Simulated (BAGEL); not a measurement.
**HF/STO-3G (density fitting with qzvpp-jkfit) run of C3H4O (SMILES OC1C=C1)**

Aim: the energy change on altering one bond length of C3H4O at HF/STO-3G (density fitting with qzvpp-jkfit), from 2 runs. 

The calculation is run with BAGEL 1.2.2.

## Step 1: Starting point

The species is C3H4O (8 atoms), meant as a singlet with charge 0. As SMILES, `OC1C=C1`. Geometry: relaxed at PBE0-D4/def2-TZVP. This is one conformer, not always the lowest.

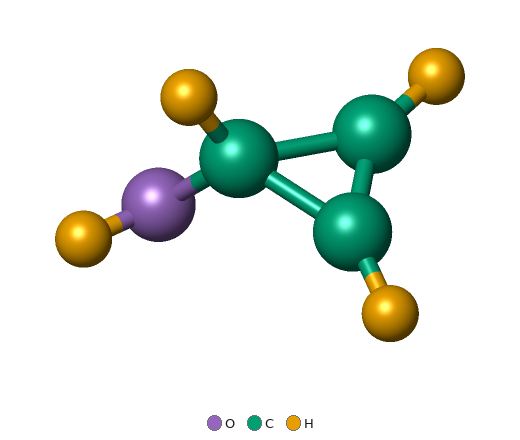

Viewed from a chosen angle; oxygen purple, carbon teal, hydrogen amber.

## Step 2: The energy at HF/STO-3G (density fitting with qzvpp-jkfit)

Contents of hf.json:

```json
{ "bagel" : [

{
  "title" : "molecule",
  "basis" : "sto-3g",
  "df_basis" : "qzvpp-jkfit",
  "angstrom" : true,
  "geometry" : [
    { "atom" : "O", "xyz" : [   -0.597200,    0.916700,   -1.111900 ] },
    { "atom" : "C", "xyz" : [   -0.057900,    0.464200,    0.105400 ] },
    { "atom" : "C", "xyz" : [    1.028700,   -0.519500,    0.034500 ] },
    { "atom" : "C", "xyz" : [   -0.111200,   -0.974700,    0.451300 ] },
    { "atom" : "H", "xyz" : [   -1.441500,    1.337200,   -0.929800 ] },
    { "atom" : "H", "xyz" : [   -0.069800,    1.234900,    0.878700 ] },
    { "atom" : "H", "xyz" : [    2.052300,   -0.702700,   -0.248500 ] },
    { "atom" : "H", "xyz" : [   -0.711100,   -1.813300,    0.764600 ] }
  ]
},
{ "title" : "hf" },
{ "title" : "print", "file" : "orbitals.molden", "orbitals" : true }

]}
```

Started as:

```sh
$ BAGEL_NUM_THREADS=1 BAGEL hf.json > hf.out
```

Log:

```text
* using 1 threads per process

  ===============================================================
  ===============================================================

  *** Geometry ***

  { "atom" : "O", "xyz" : [     -1.128544,      1.732312,     -2.101186 ] },
  { "atom" : "C", "xyz" : [     -0.109415,      0.877211,      0.199177 ] },
  { "atom" : "C", "xyz" : [      1.943961,     -0.981713,      0.065196 ] },
  { "atom" : "C", "xyz" : [     -0.210138,     -1.841916,      0.852833 ] },
  { "atom" : "H", "xyz" : [     -2.724040,      2.526942,     -1.757067 ] },
  { "atom" : "H", "xyz" : [     -0.131903,      2.333623,      1.660502 ] },
  { "atom" : "H", "xyz" : [      3.878285,     -1.327911,     -0.469597 ] },
  { "atom" : "H", "xyz" : [     -1.343784,     -3.426640,      1.444885 ] },

  Number of auxiliary basis functions:      374

  Since a DF basis is specified, we compute 2- and 3-index integrals:
    o Being stored without compression. Storage requirement is 0.002 GB

  Number of basis functions:       24
  Number of electrons      :       30

    * METHOD: MOLECULE                             0.10

  *** RHF ***

  === Nuclear Repulsion ===
   109.8352631102

      * DIIS with orbital gradients will be used.

  === RHF iteration (sto-3g) ===
      0       -188.17311049          0.01747385           0.01
      1       -188.23215635          0.00438564           0.01
      2       -188.23582545          0.00106986           0.01
      3       -188.23616079          0.00030556           0.00
      4       -188.23617684          0.00006743           0.00
      5       -188.23617802          0.00001956           0.00
      6       -188.23617815          0.00000619           0.00
      7       -188.23617817          0.00000153           0.00
      8       -188.23617817          0.00000046           0.00
      9       -188.23617817          0.00000014           0.00
     10       -188.23617817          0.00000005           0.01
     11       -188.23617817          0.00000002           0.01
     12       -188.23617817          0.00000000           0.00
    * SCF iteration converged.

    * Permanent dipole moment:
           (    0.187302,     0.123944,    -0.504648) a.u.

    * METHOD: HF                                   0.11

    * METHOD: PRINT                                0.00

  ===============================================================
```

Wall time 0.38 s (1 thread of Intel Xeon 6975P-C (Granite Rapids), shared host).

## Step 3: The distorted shape at the same level

Contents of input.json:

```json
{ "bagel": [

{
  "title": "molecule",
  "basis": "sto-3g",
  "df_basis": "qzvpp-jkfit",
  "angstrom": true,
  "geometry": [
    { "atom": "O", "xyz": [   -0.587680,    0.300148,   -1.730532 ] },
    { "atom": "C", "xyz": [   -0.048380,   -0.152352,   -0.513232 ] },
    { "atom": "C", "xyz": [    1.038220,   -1.136052,   -0.584132 ] },
    { "atom": "C", "xyz": [   -0.101680,   -1.591252,   -0.167332 ] },
    { "atom": "H", "xyz": [   -1.431980,    0.720648,   -1.548432 ] },
    { "atom": "H", "xyz": [   -0.069800,    1.234900,    0.878700 ] },
    { "atom": "H", "xyz": [    2.061820,   -1.319252,   -0.867132 ] },
    { "atom": "H", "xyz": [   -0.701580,   -2.429852,    0.145968 ] }
  ]
},
{ "title": "hf" },
{ "title": "print", "file": "orbitals.molden", "orbitals": true }

]}
```

Started as:

```sh
$ BAGEL_NUM_THREADS=1 BAGEL input.json > input.out
```

Log:

```text
* using 1 threads per process

  ===============================================================
  ===============================================================

  *** Geometry ***

  { "atom" : "O", "xyz" : [     -1.110554,      0.567198,     -3.270232 ] },
  { "atom" : "C", "xyz" : [     -0.091425,     -0.287904,     -0.969868 ] },
  { "atom" : "C", "xyz" : [      1.961951,     -2.146827,     -1.103850 ] },
  { "atom" : "C", "xyz" : [     -0.192147,     -3.007030,     -0.316212 ] },
  { "atom" : "H", "xyz" : [     -2.706050,      1.361827,     -2.926112 ] },
  { "atom" : "H", "xyz" : [     -0.131903,      2.333623,      1.660502 ] },
  { "atom" : "H", "xyz" : [      3.896275,     -2.493025,     -1.638642 ] },
  { "atom" : "H", "xyz" : [     -1.325794,     -4.591755,      0.275840 ] },

  Number of auxiliary basis functions:      374

  Since a DF basis is specified, we compute 2- and 3-index integrals:
    o Being stored without compression. Storage requirement is 0.002 GB

  Number of basis functions:       24
  Number of electrons      :       30

    * METHOD: MOLECULE                             0.09

  *** RHF ***

  === Nuclear Repulsion ===
   107.1876075445

      * DIIS with orbital gradients will be used.

  === RHF iteration (sto-3g) ===
      0       -187.94340427          0.01983857           0.01
      1       -188.02589920          0.00785224           0.00
      2       -188.03611414          0.00195897           0.01
      3       -188.03710518          0.00051643           0.00
      4       -188.03716575          0.00011373           0.01
      5       -188.03717021          0.00004325           0.01
      6       -188.03717058          0.00001919           0.00
      7       -188.03717068          0.00000428           0.00
      8       -188.03717069          0.00000154           0.00
      9       -188.03717069          0.00000049           0.00
     10       -188.03717069          0.00000018           0.00
     11       -188.03717069          0.00000006           0.00
     12       -188.03717069          0.00000003           0.01
     13       -188.03717069          0.00000001           0.00
     14       -188.03717069          0.00000000           0.01
    * SCF iteration converged.

    * Permanent dipole moment:
           (    0.197964,     0.500998,    -0.123734) a.u.

    * METHOD: HF                                   0.12

    * METHOD: PRINT                                0.00

  ===============================================================
```

Wall time 0.41 s (1 thread of Intel Xeon 6975P-C (Granite Rapids), shared host).

## Step 4: What came out

At HF/STO-3G (density fitting with qzvpp-jkfit):

```
                                                         quantity          value
                                        first shape: total energy  -188.23618 Eh
                                       first shape: dipole moment         1.40 D
                                         first shape: HOMO energy       -8.59 eV
                                         first shape: LUMO energy        8.62 eV
                                       first shape: HOMO–LUMO gap       17.21 eV
                                    distorted shape: total energy  -188.03717 Eh
                                   distorted shape: dipole moment         1.40 D
                                     distorted shape: HOMO energy       -6.44 eV
                                     distorted shape: LUMO energy        6.18 eV
                                   distorted shape: HOMO–LUMO gap       12.63 eV
energy change with the C2–H6 bond stretched from 1.092 to 1.965 Å       5.415 eV
```

In words: With the C2–H6 bond stretched from 1.092 to 1.965 Å the energy rises by 5.42 eV (125 kcal/mol). The first shape isn't relaxed at this level, so the change isn't measured from a minimum. A restricted reference can't describe the breaking bond well at this length. The minimal basis adds a large error of its own.
